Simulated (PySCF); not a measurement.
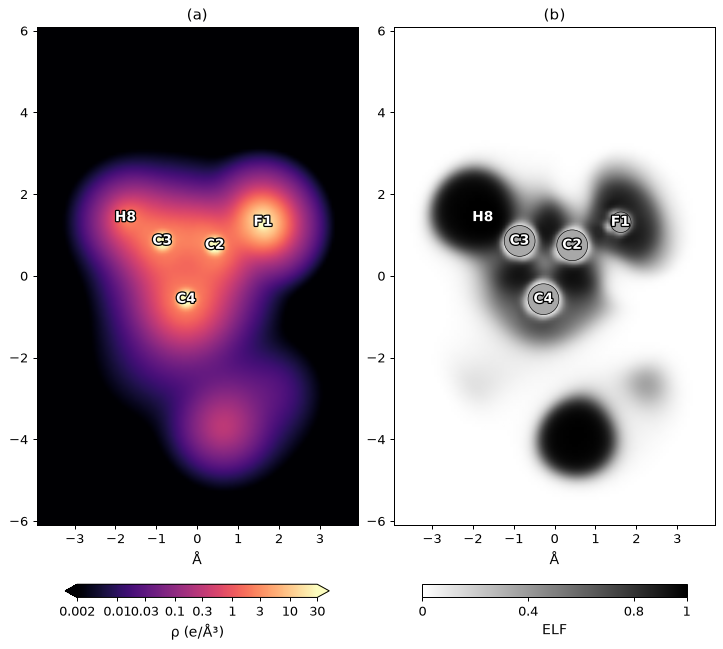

*C4H5ClFSi (SMILES FC1=C[C@H]1[SiH]CCl) (doublet). (a) electron density; (b) electron localisation function on the plane of atoms C2, C4 and C3. Grey discs cover the atomic cores in the ELF map.*

Geometry: GFN2-xTB.

Computed with UKS B3LYP, pcH-1 on C Cl F H Si, non-relativistic, mean-field spin-orbit, GIAO in PySCF 2.14.0, density-fitted response routines.

```xyz
12

F     1.7903    2.1732   -0.7033
C     1.7797    0.8703   -0.5125
C     2.3866   -0.2107   -0.1556
C     0.8965   -0.3359   -0.5199
Si   -0.4172   -0.5636    0.8232
C    -2.1414   -0.2136    0.0686
Cl   -3.3746   -0.3989    1.3502
H     3.2515   -0.7380    0.1576
H     0.6732   -0.7728   -1.4944
H    -0.1899    0.2796    1.9945
H    -2.4171   -0.8973   -0.7315
H    -2.2365    0.8072   -0.3029
```

### What do the fields say about this system?

The section cuts through F, C and H sites.
C–C (1.29 Å): ρ is about 2.3 e/Å³ halfway; the ELF peaks at about 0.85 between the atoms (a short, multiple covalent bond).
C–F (1.32 Å): the density is about 2.4 e/Å³ at the midpoint; the ELF peaks at about 0.85 between the atoms: a shared but strongly polarised pair.
C–H (1.06 Å): ρ is about 2.1 e/Å³ halfway; the ELF climbs to about 1 towards the hydrogen, as it does in any bond to H; an ordinary covalent bond to hydrogen.
C–C (1.49 Å): the density is about 1.6 e/Å³ at the midpoint; the ELF peaks at about 0.80 between the atoms: a covalent bond.
The ELF also peaks beside F1, away from the bonds: non-bonding electrons, paired or unpaired.

Timing: the PySCF run behind this (12 atoms in its input) took 64 s of wall time on one thread of Arm Neoverse V1, with a peak memory of 0.91 GiB. The host was shared with other jobs.
